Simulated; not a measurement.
## Single-point calculation, with input and output: ThH₂

ThH₂ (3 atoms in the cell), computed with DFT, PBE, plane waves, PAW, spin-orbit coupling.

The structure was built on a prototype by a generator; it need not be a known phase. Figures and captions count atoms from 1; the log counts them from 0 in places.

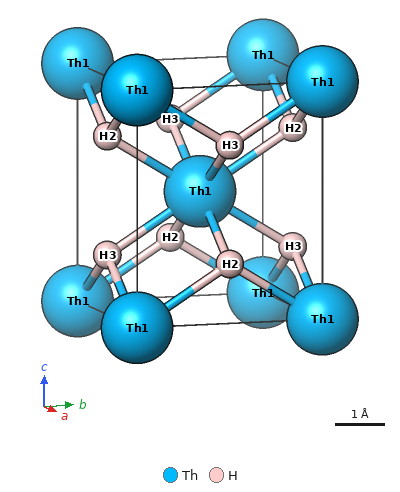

**Figure 1.** The structure (ball-and-stick view of the cell 2 times as large as that of the calculation, set on its symmetry axes, seen slightly off an axis; atoms are numbered from 1 in the order of the input).

Key numbers:

| quantity | value |
| --- | --- |
| outcome | converged |
| space group (tolerance 0.01 Å) | I4/mmm (139) |
| electrons treated | 14 |
| free energy | −13340.1581 eV |
| Fermi energy | 13.052 eV |
| net moment of the cell | 0.00 μB |
| integrated absolute moment | 0.00 μB |
| pressure | −0.14 GPa |
| largest force (length of the vector) | under 0.001 eV/Å |
| hardware | 4 threads of Arm Neoverse N1, 24 GiB of memory available, shared host |
| wall time | 11 s (CPU time 42 s) |
| peak memory | 0.6 GiB |

Remarks:

Settings chosen away from the usual ones: basis.xc_grid = 4, kpoints.mp_grid.grid = [10, 10, 10]. These settings are looser than, or depart from, a standard set-up, so the numbers are not reference values for this system.

Input file:
```yaml
crystal:
  lattice:
    - [-2.0201186698, 2.0201186698, 2.4911590922]
    - [2.0201186698, -2.0201186698, 2.4911590922]
    - [2.0201186698, 2.0201186698, -2.4911590922]
  atoms:
    - { symbol: Th, position: [0.0, 0.0, 0.0] }
    - { symbol: H, position: [0.75, 0.25, 0.5] }
    - { symbol: H, position: [0.25, 0.75, 0.5] }
basis:
  ecutwfc: 420
  ecutrho_ratio: 4
  xc_grid: 4
kpoints:
  mp_grid: { grid: [10, 10, 10] }
hamiltonian:
  xc: pbe
scf:
  occupations: { method: gaussian, width: 0.05 }
output:
  forces: true
  stress: true
  write_density: true
  write_potential: true
  elf: true
  volumetric_format: npy
magnetization:
  noncollinear: true
  spin_orbit: true
```

Launched with:
```bash
dft run input.yaml --threads 4 --pin off --max-ram 8192MiB --backend cpu --events-out ev --progress --plain --runs-dir out
```

What the program printed:
```
Engine: dft, aarch64-unknown-linux-gnu
Pseudopotentials: kind: paw_fr
Pseudopotential: Th, paw_fr, valence charge 12, recommended cutoff 420 eV (normal), Th.paw#standard-fr
Pseudopotential: H, paw_fr, valence charge 1, recommended cutoff 420 eV (normal), H.paw#standard-fr
Functional definition: PBE
  parameter kappa = 0.804
  parameter beta = 0.06672455060314922
  exchange = pbe_x(kappa = kappa, mu = beta*pi^2/3)
  correlation = pbe_c(beta = beta)
non-collinear run that drives no moment, with spin-orbit: no starting moment large enough to seed its density (crystal.atoms[].spin), no starting occupations that ask for one, no magnetisation constraint and no magnetic field, so the semilocal B_xc is pinned to zero
Crystal: 3 atoms, lattice volume = 40.664 Å³
Basis set: ecut = 420 eV, 813 PW (Γ), exchange–correlation on 108×108×108 points (64 copies of the dense FFT grid, shifted against one another)
Bands: 22, of which v1, the nominal top of the filled ones, is band 14 counted from 1 (13 counted from 0)
Symmetry: 16 space group operations + 16 with time reversal
Magnetic group: BNS 139.532 (UNI 1192), of the structure as read, at distance tolerance 3.4e-5 Å
k-points: 102 of 1000
Projection manifold: j_resolved (fully-relativistic pseudo-atomic orbitals)
Non-local potential: Th, projectors of the file, l = 0: 3, l = 1: 4, l = 2: 4, l = 3: 6
Non-local potential: H, projectors of the file, l = 0: 2, l = 1: 2
PAW form: soft (Blöchl's): semilocal exchange-correlation on the pseudo side does not see the compensation charge
PAW one-centre angular grid: Th, 590 points (default); XC on 64 Gauss nodes
PAW one-centre angular grid: H, 110 points (default); XC on 64 Gauss nodes
Initial density: superposition of atomic densities (chi_scale 0.1, normalization cell, long waves kept (reshape's long-wave potential 0.00 eV rms))
Initial wavefunctions: pseudopotential atomic-orbital guess
Functional: x = pbe(κ = 0.804, μ = 0.2195149727645171), c = pbe(β = 0.06672455060314922)
SCF iter   1: F=—  HF=-13340.884941 eV  |F-HF|=—  |Δ(HF+E_count)|=         —  Δρ=6.38e-2  dr2=1.86e0  dr2_m=0.00e0 (ungated)  ethr=3.10e-3  |M|=0.00e0 ∫|m|=0.00e0 μB  |m|>n=0.0e0 m-floor=0.0e0 τ_xc=0.0e0  β_m=0.30  ⟨swp⟩=4.8  Hψ=6186  notcnv=0
preconditioner: auto → Kerker (q_TF=auto, 2.284 Å⁻¹)  [metal: Δε(μ)=0.027 eV  Ē_g=10.668 eV  σ=0.050 eV  W_gap=0.30  n_scr=12 (ndim 8)  ℏωp=18.4 eV  f_vac=0.000  D(μ)=0.75/eV (n_scr^D=0)]
spin=Noncollinear: Kerker preconditioning applied to the charge; magnetization (m_x, m_y, m_z) channels mix plain (no charge-response kernel on spin).
SCF iter   2: F=—  HF=-13340.547178 eV  |F-HF|=—  |Δ(HF+E_count)|=   3.38e-1  Δρ=4.55e-2  dr2=9.96e-1  dr2_m=0.00e0 (ungated)  ethr=3.10e-3  |M|=0.00e0 ∫|m|=0.00e0 μB  |m|>n=0.0e0 m-floor=0.0e0 τ_xc=0.0e0  β_m=0.65  ⟨swp⟩=2.5  Hψ=2075  notcnv=0  defer=272
SCF iter   3: F=—  HF=-13340.154858 eV  |F-HF|=—  |Δ(HF+E_count)|=   3.92e-1  Δρ=6.11e-3  dr2=5.50e-3  dr2_m=0.00e0 (ungated)  ethr=3.10e-3  |M|=0.00e0 ∫|m|=0.00e0 μB  |m|>n=0.0e0 m-floor=0.0e0 τ_xc=0.0e0  β_m=0.82  ⟨swp⟩=3.9  Hψ=2289  notcnv=0  defer=274
SCF iter   4: F=—  HF=-13340.158194 eV  |F-HF|=—  |Δ(HF+E_count)|=   3.34e-3  Δρ=1.30e-3  dr2=8.44e-4  dr2_m=0.00e0 (ungated)  ethr=3.93e-5  |M|=0.00e0 ∫|m|=0.00e0 μB  |m|>n=0.0e0 m-floor=0.0e0 τ_xc=0.0e0  β_m=0.91  ⟨swp⟩=2.4  Hψ=2543  notcnv=0  defer=246
SCF iter   5: F=—  HF=-13340.158121 eV  |F-HF|=—  |Δ(HF+E_count)|=   7.24e-5  Δρ=2.38e-4  dr2=1.81e-5  dr2_m=0.00e0 (ungated)  ethr=6.03e-6  |M|=0.00e0 ∫|m|=0.00e0 μB  |m|>n=0.0e0 m-floor=0.0e0 τ_xc=0.0e0  β_m=0.95  ⟨swp⟩=2.4  Hψ=1497  notcnv=0  defer=246
SCF iter   6: F=—  HF=-13340.158127 eV  |F-HF|=—  |Δ(HF+E_count)|=   5.51e-6  Δρ=3.70e-5  dr2=7.68e-7  dr2_m=0.00e0 (ungated)  ethr=1.29e-7  |M|=0.00e0 ∫|m|=0.00e0 μB  |m|>n=0.0e0 m-floor=0.0e0 τ_xc=0.0e0  β_m=0.98  ⟨swp⟩=2.8  Hψ=1757  notcnv=0  defer=246
SCF iter   7: F=-13340.158127 eV  HF=-13340.158127 eV  |F-HF|=2.94e-9  |Δ(HF+E_count)|=   2.61e-8  Δρ=6.73e-6  dr2=2.10e-8  dr2_m=0.00e0 (ungated)  ethr=7.14e-10  |M|=0.00e0 ∫|m|=0.00e0 μB  |m|>n=0.0e0 m-floor=0.0e0 τ_xc=0.0e0  ⟨swp⟩=17.0  Hψ=9720  notcnv=0
SCF 1 converged in 7 iterations: F = -13340.158127 eV  dr2 = 2.10e-8
  greatest PAW one-centre occupation: 0.978 electrons in one spin orbital (limit 2), on the Th atom at site 0 (counted from 0), in its partial waves of l = 0
SCF converged after 7 iterations
Magnetization: |M| = 0.0000 μB,  M = (+0.0000, +0.0000, +0.0000) μB
Absolute magnetization: 0.0000 μB (∫|m|)
  site 0: m = (+0.0000, +0.0000, +0.0000) μB, |m| = 0.0000 μB  (R = 0.98 Å)
  site 1: m = (+0.0000, +0.0000, +0.0000) μB, |m| = 0.0000 μB  (R = 0.98 Å)
  site 2: m = (+0.0000, +0.0000, +0.0000) μB, |m| = 0.0000 μB  (R = 0.98 Å)
Free energy (F): -13340.158127 eV
Harris-Foulkes:  -13340.158127 eV  (|F-HF|=2.94e-9)
Internal energy: -13340.156662 eV  (E = F + TS)
E sigma→0 (E₀):  -13340.157395 eV
Entropy (-TS):   -0.001464 eV (-0.488 meV/atom)
Fermi energy:    13.051902 eV
--- Per-component energies (eV) ---
  E_band       = -31.389186
  E_kinetic    = 254.697800
  E_local      = -382.003569  (includes V_loc(G=0)·N_el)
  E_nonlocal   = 156.831205
  E_hartree    = 93.978608
  E_xc         = -408.836568
  E_vxc        = -202.046731  (∫ρ·V_xc dr)
  E_paw        = -12117.466073  (= ΣΔE_a)
  E_vpaw       = -46.823070  (= ΣTr[D̂ρ^β])
  E_aug_tail   = -0.002358  (compensation charges beyond the density's cutoff)
  E_ewald      = -937.355707
  E_smearing   = -0.001464  (= −TS)
  E_closure    = -0.000000  (closes the sum)
  Σ components = -13340.158127   (vs F -13340.158127, Δ=0.00e0)
--- Forces (eV/Å), atoms counted from 1 ---
  atom   1  Th     0.00000000     0.00000000     0.00000000
  atom   2  H      0.00000000     0.00000000     0.00000000
  atom   3  H     -0.00000000     0.00000000     0.00000000
  max |Σ_I F_I| component: 3.39e-19 eV/Å
--- Stress (GPa, compression-positive) ---
       -0.075579      -0.000000      -0.000000
       -0.000000      -0.075579      -0.000000
        0.000000       0.000000      -0.265901
  P = ⅓ Tr σ = -0.1390 GPa (-1.390 kbar)
--- Band table (eV; the first three rows and the last of 102) ---
  k-point 0: bands = ["-26.7889", "-26.7889", "-10.2028", "-10.2028", "-2.2659", "-2.2659", "-2.2237", "-2.2237", "4.8554", "4.8554", "9.1748", "9.1748", "12.8744", "12.8744", "13.0569", "13.0569", "13.9289", "13.9289", "14.0950", "14.0950", "14.2271", "14.2271"]
  k-point 1: bands = ["-26.7778", "-26.7778", "-10.2386", "-10.2386", "-2.4457", "-2.4457", "-2.2840", "-2.2840", "5.2613", "5.2613", "8.8508", "8.8508", "13.1416", "13.1416", "13.3714", "13.3714", "13.6351", "13.6351", "13.8649", "13.8649", "14.4046", "14.4046"]
  k-point 2: bands = ["-26.7484", "-26.7484", "-10.3319", "-10.3319", "-2.8770", "-2.8770", "-2.4115", "-2.4115", "6.3031", "6.3031", "8.2111", "8.2111", "12.5337", "12.5337", "13.6914", "13.6914", "13.8139", "13.8139", "14.1754", "14.1754", "14.6976", "14.6976"]
  k-point 101: bands = ["-26.6285", "-26.6285", "-10.6458", "-10.6458", "-3.6877", "-3.6877", "-3.1007", "-3.1007", "6.2105", "6.2105", "10.1334", "10.1334", "10.1686", "10.1686", "14.3813", "14.3813", "14.3895", "14.3895", "14.4287", "14.4287", "15.4930", "15.4930"]
```

File rho_z.tsv:
```
# z_ang	rho[e/angstrom^3]	m_x[e/angstrom^3]	m_y[e/angstrom^3]	m_z[e/angstrom^3]	m_norm[e/angstrom^3]
# format = dft-planar-average/11
# lattice	-2.020118670	2.020118670	2.491159092
# lattice	2.020118670	-2.020118670	2.491159092
# lattice	2.020118670	2.020118670	-2.491159092
# sites	3
# site	90	0.000000000	0.000000000	0.000000000
# site	1	0.000000000	2.020118670	1.245579546
# site	1	2.020118670	0.000000000	1.245579546
0.000000	4.409410e-1	0.000000e0	0.000000e0	0.000000e0	0.000000e0
0.140388	4.399037e-1	0.000000e0	0.000000e0	0.000000e0	0.000000e0
0.280775	4.365573e-1	0.000000e0	0.000000e0	0.000000e0	0.000000e0
0.421163	4.298929e-1	0.000000e0	0.000000e0	0.000000e0	0.000000e0
0.561551	4.174575e-1	0.000000e0	0.000000e0	0.000000e0	0.000000e0
0.701938	3.962549e-1	0.000000e0	0.000000e0	0.000000e0	0.000000e0
0.842326	3.657367e-1	0.000000e0	0.000000e0	0.000000e0	0.000000e0
0.982713	3.296061e-1	0.000000e0	0.000000e0	0.000000e0	0.000000e0
1.123101	2.948873e-1	0.000000e0	0.000000e0	0.000000e0	0.000000e0
1.263489	2.689134e-1	0.000000e0	0.000000e0	0.000000e0	0.000000e0
1.403876	2.557770e-1	0.000000e0	0.000000e0	0.000000e0	0.000000e0
1.544264	2.554479e-1	0.000000e0	0.000000e0	0.000000e0	0.000000e0
1.684652	2.640375e-1	0.000000e0	0.000000e0	0.000000e0	0.000000e0
1.825039	2.728482e-1	0.000000e0	0.000000e0	0.000000e0	0.000000e0
1.965427	2.728482e-1	0.000000e0	0.000000e0	0.000000e0	0.000000e0
2.105814	2.640375e-1	0.000000e0	0.000000e0	0.000000e0	0.000000e0
2.246202	2.554479e-1	0.000000e0	0.000000e0	0.000000e0	0.000000e0
2.386590	2.557770e-1	0.000000e0	0.000000e0	0.000000e0	0.000000e0
2.526977	2.689134e-1	0.000000e0	0.000000e0	0.000000e0	0.000000e0
2.667365	2.948873e-1	0.000000e0	0.000000e0	0.000000e0	0.000000e0
2.807753	3.296061e-1	0.000000e0	0.000000e0	0.000000e0	0.000000e0
2.948140	3.657367e-1	0.000000e0	0.000000e0	0.000000e0	0.000000e0
3.088528	3.962549e-1	0.000000e0	0.000000e0	0.000000e0	0.000000e0
3.228915	4.174575e-1	0.000000e0	0.000000e0	0.000000e0	0.000000e0
3.369303	4.298929e-1	0.000000e0	0.000000e0	0.000000e0	0.000000e0
3.509691	4.365573e-1	0.000000e0	0.000000e0	0.000000e0	0.000000e0
3.650078	4.399037e-1	0.000000e0	0.000000e0	0.000000e0	0.000000e0
```

File v_z.tsv:
```
# z_ang	v_es[eV]	v_tot[eV]	b_x[eV]	b_y[eV]	b_z[eV]
# format = dft-planar-average/11
# xc	pbe
# density_cutoff_ev	1680
# datasets	Th=:simpson_from_first_knot:soft	H=:simpson_from_first_knot:soft
# lattice	-2.020118670	2.020118670	2.491159092
# lattice	2.020118670	-2.020118670	2.491159092
# lattice	2.020118670	2.020118670	-2.491159092
# sites	3
# site	90	0.000000000	0.000000000	0.000000000
# site	1	0.000000000	2.020118670	1.245579546
# site	1	2.020118670	0.000000000	1.245579546
0.000000	-3.768630e0	-1.633334e1	0.000000e0	0.000000e0	0.000000e0
0.140388	-3.522589e0	-1.600548e1	0.000000e0	0.000000e0	0.000000e0
0.280775	-2.797623e0	-1.504705e1	0.000000e0	0.000000e0	0.000000e0
0.421163	-1.609201e0	-1.350800e1	0.000000e0	0.000000e0	0.000000e0
0.561551	-1.655904e-2	-1.149899e1	0.000000e0	0.000000e0	0.000000e0
0.701938	1.892242e0	-9.164009e0	0.000000e0	0.000000e0	0.000000e0
0.842326	3.955916e0	-6.711887e0	0.000000e0	0.000000e0	0.000000e0
0.982713	5.982392e0	-4.368137e0	0.000000e0	0.000000e0	0.000000e0
1.123101	7.738441e0	-2.379891e0	0.000000e0	0.000000e0	0.000000e0
1.263489	9.086038e0	-8.797845e-1	0.000000e0	0.000000e0	0.000000e0
1.403876	9.774235e0	-1.075524e-1	0.000000e0	0.000000e0	0.000000e0
1.544264	9.765878e0	-8.556274e-2	0.000000e0	0.000000e0	0.000000e0
1.684652	9.457571e0	-3.910598e-1	0.000000e0	0.000000e0	0.000000e0
1.825039	9.142464e0	-7.077490e-1	0.000000e0	0.000000e0	0.000000e0
1.965427	9.142464e0	-7.077490e-1	0.000000e0	0.000000e0	0.000000e0
2.105814	9.457571e0	-3.910598e-1	0.000000e0	0.000000e0	0.000000e0
2.246202	9.765878e0	-8.556274e-2	0.000000e0	0.000000e0	0.000000e0
2.386590	9.774235e0	-1.075524e-1	0.000000e0	0.000000e0	0.000000e0
2.526977	9.086038e0	-8.797845e-1	0.000000e0	0.000000e0	0.000000e0
2.667365	7.738441e0	-2.379891e0	0.000000e0	0.000000e0	0.000000e0
2.807753	5.982392e0	-4.368137e0	0.000000e0	0.000000e0	0.000000e0
2.948140	3.955916e0	-6.711887e0	0.000000e0	0.000000e0	0.000000e0
3.088528	1.892242e0	-9.164009e0	0.000000e0	0.000000e0	0.000000e0
3.228915	-1.655904e-2	-1.149899e1	0.000000e0	0.000000e0	0.000000e0
3.369303	-1.609201e0	-1.350800e1	0.000000e0	0.000000e0	0.000000e0
3.509691	-2.797623e0	-1.504705e1	0.000000e0	0.000000e0	0.000000e0
3.650078	-3.522589e0	-1.600548e1	0.000000e0	0.000000e0	0.000000e0
```
